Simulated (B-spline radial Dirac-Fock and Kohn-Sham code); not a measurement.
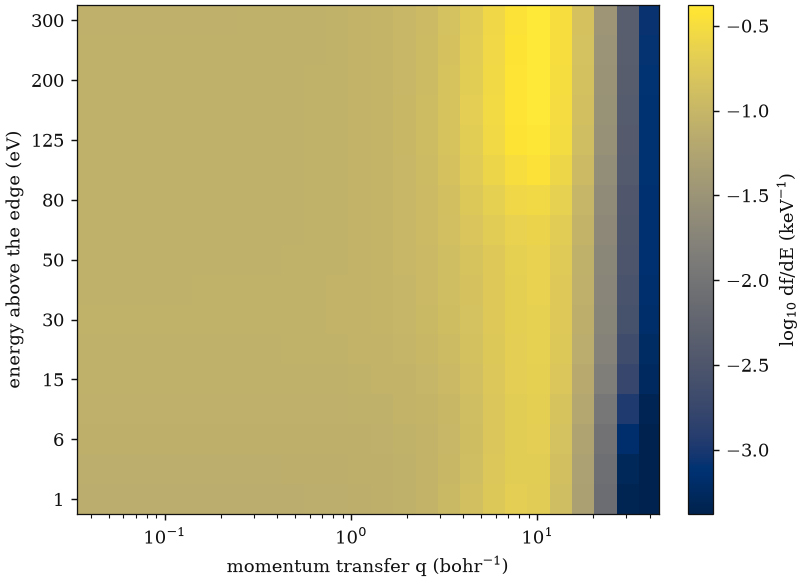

The generalised oscillator strength of one subshell against momentum transfer and energy above the edge (a Bethe surface; one row an energy, not to scale). System: neutral bohrium, N2 (4p1/2) edge at 2291.1 eV (a computed orbital energy). Method: first Born approximation, a Dirac–Hartree–Slater potential with a Latter tail, continuum alone (no white lines) (computed with a B-spline radial atomic code).

Is there a maximum at finite q at 150 eV above the edge?

Yes, 0.415 keV⁻¹ near q = 10 bohr⁻¹.

What is the optical limit 150 eV above the edge?

0.0831 keV⁻¹.
